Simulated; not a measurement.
## Electronic structure of C2H4Ga (SMILES [CH2]1[CH2][Ga]1) (doublet) in real space

Input file:

```
crystal:
  periodic: [false, false, false]
  atoms:
    - {symbol: C, position_ang: [-1.933929, -1.093401, 2.052225]}
    - {symbol: C, position_ang: [-0.915083, -0.147401, 1.899252]}
    - {symbol: Ga, position_ang: [0.109523, -2.266104, 2.024123]}
    - {symbol: H, position_ang: [-2.371266, -1.302458, 3.033321]}
    - {symbol: H, position_ang: [-2.492763, -1.469877, 1.189973]}
    - {symbol: H, position_ang: [-0.646994, 0.243355, 0.912876]}
    - {symbol: H, position_ang: [-0.525678, 0.410611, 2.756275]}
basis:
  gaussian:
    orbitals: def2-TZVPD
hamiltonian:
  xc: pbe0
magnetization:
  spin_polarized: true
  initial_magnetization: 1
output:
  forces: true
  orbitals: {seedname: orbitals}
```

Run with:

```sh
dft run input.yaml --threads 1 --pin off --max-ram 2610MiB --events-out events.jsonl --progress --plain --runs-dir runs
```

Geometry: PBE0-D3(BJ)/def2-SVP.

The calculation used isolated molecule in a Gaussian basis; Kohn-Sham density functional theory, functional PBE0.

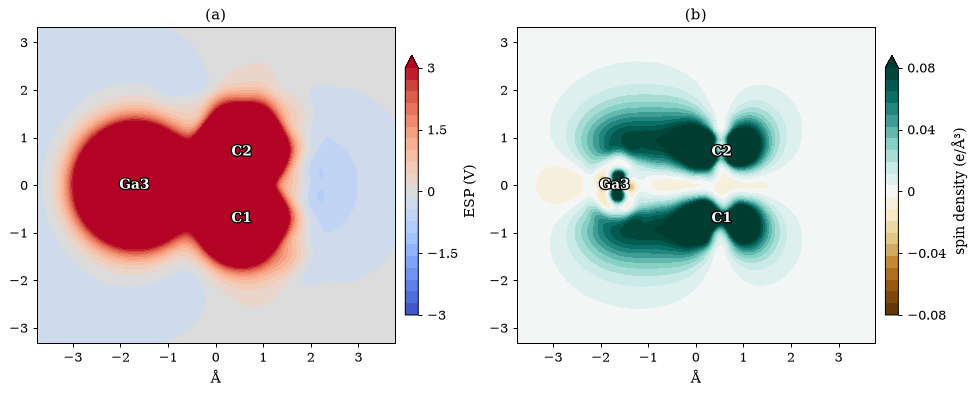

Figure 1. (a) molecular electrostatic potential; (b) spin density on the plane of atoms C2, C1 and Ga3.

What do the fields say about this system?

Answer.
- The plane passes through C and Ga nuclei.
- The unpaired spin (1 electron) lies mostly on Ga3 (about 0.4), C1 (about 0.2) and C2 (about 0.2), in electrons by Hirshfeld's partition.
- In this plane, outside the dense part of the molecule, the potential is most negative (−0.7 V) near C1 and C2.

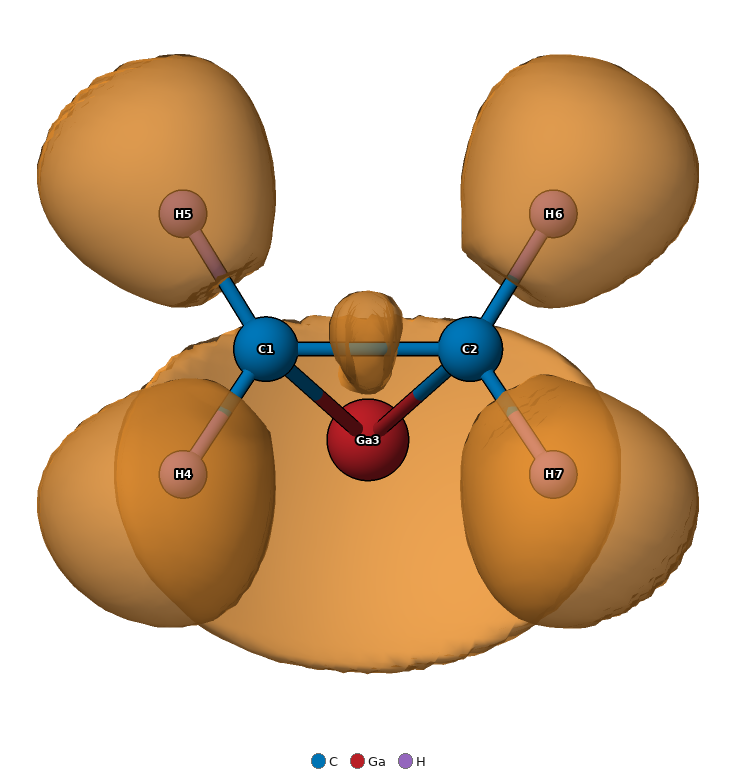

Figure 2. Isosurface of the ELF at 0.85 (orange), seen from one side. Core shells and regions of very low density are left out.

Describe the localisation domains.

Answer. At this value the surface marks out one region between bonded C–C atoms (shared pairs), four regions around hydrogen nuclei and one lobe on Ga, pointing away from the bonds (non-bonding electrons).


C–C (1.40 Å): the ELF peaks at about 0.95 between the atoms; localised, covalent bonding. C–Ga (2.36 Å): the ELF peaks at about 0.75 in the valence shell of C, 0.7 Å from its nucleus, and is about 0.40 at the midpoint.

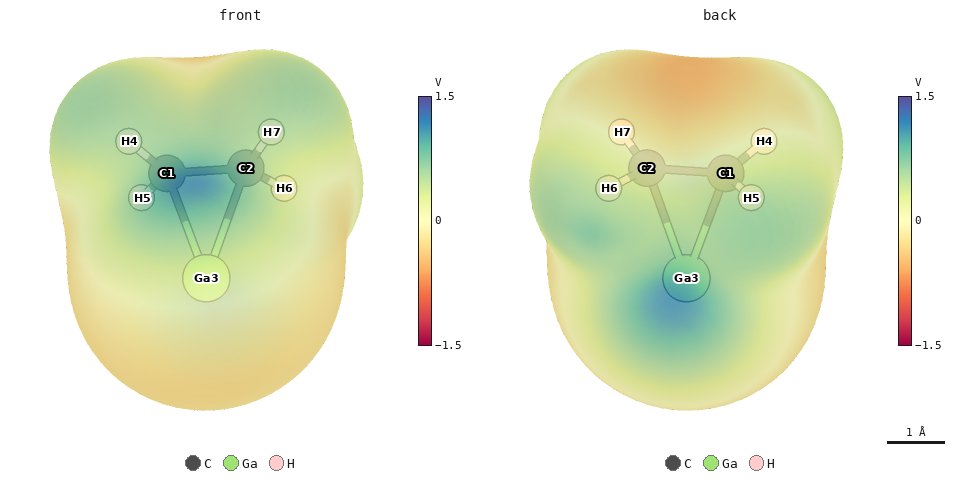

Figure 3. The electrostatic potential painted on the density surface at 0.001 e/bohr³, seen from the front and from behind; the colour scale runs from red (negative) to blue (positive).

Describe the electrostatic potential map.

Answer. The most negative region (about −0.6 V) lies over C1 and C2, the most positive (about +1.1 V) over Ga3.

What dipole moment does the calculation give?

Answer. Its dipole moment is 0.52 D.

Cost: the run behind this (7 atoms in its input) took 6 s of wall time on one thread of Intel Xeon 6975P-C (Granite Rapids). The host was shared, so the time is rough. The program was a development build.
